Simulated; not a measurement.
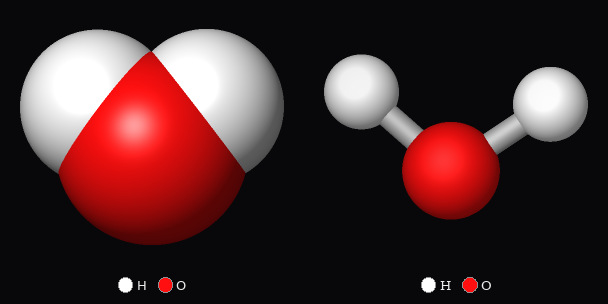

The same structure drawn twice, from different directions.

**Give the formula.**

H2O, 3 atoms: 2 hydrogen and 1 oxygen.

**How many bonds of each kind are drawn?**

2 O–H. Sticks follow a distance rule.

**Give the symmetry (Schoenflies symbol).**

C2v.

More results for the same structure follow; atom numbers are the same in all pictures, views and colours differ. Computed geometry: PBE0-D4/def2-TZVP optimisation.

## Shape

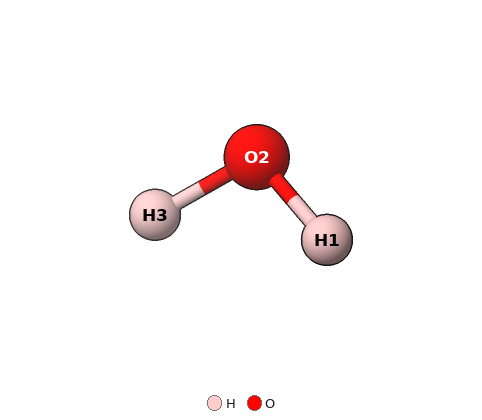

**How are the neighbours of atom 2 arranged?**

O2 has 2 neighbours (H1 at 0.96, H3 at 0.96 Å); the arrangement is bent.

## Vibrations

Harmonic vibrations computed with RKS PBE0-D4/def2-TZVP at a stationary point of the same level.

**List the wavenumbers.**

3 modes: 1623, 3852, 3959 cm⁻¹.

## Charges

The questions are on Mulliken charges. Level of theory: RKS PBE0-D4/def2-TZVP.

List the Mulliken charges.

```
atom  value (e)
  H1       0.32
  O2      −0.65
  H3       0.32
```

## Dipole moment

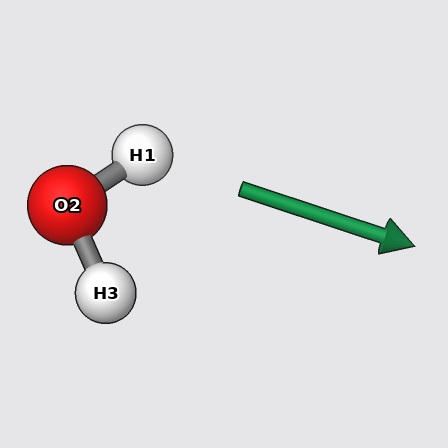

The arrow beside the molecule shows the direction of the dipole moment, from the negative to the positive end (its length means nothing). Method: RKS PBE0-D4/def2-TZVP.

**How large is the dipole moment?**

2.07 D; it points from the side of O2 to the side of H1, H3 (the outermost atoms at the two ends).

Mulliken values depend strongly on the basis set and can even reverse the polarity of a bond.

Wall time of the runs with 3 atoms in the input: PBE0-D4/def2-TZVP relaxation, 1.3 s; PBE0-D4/def2-TZVP vibrational analysis, 1.4 s. They ran on 8 threads of Intel Xeon at 2.5 GHz. Launch command: `dft run in.yaml --threads 8 --pin off --events-out ev --progress --plain --max-ram 19148MiB`. This isn't a like-for-like benchmark. The hosts were shared with other jobs. The program was a development build.
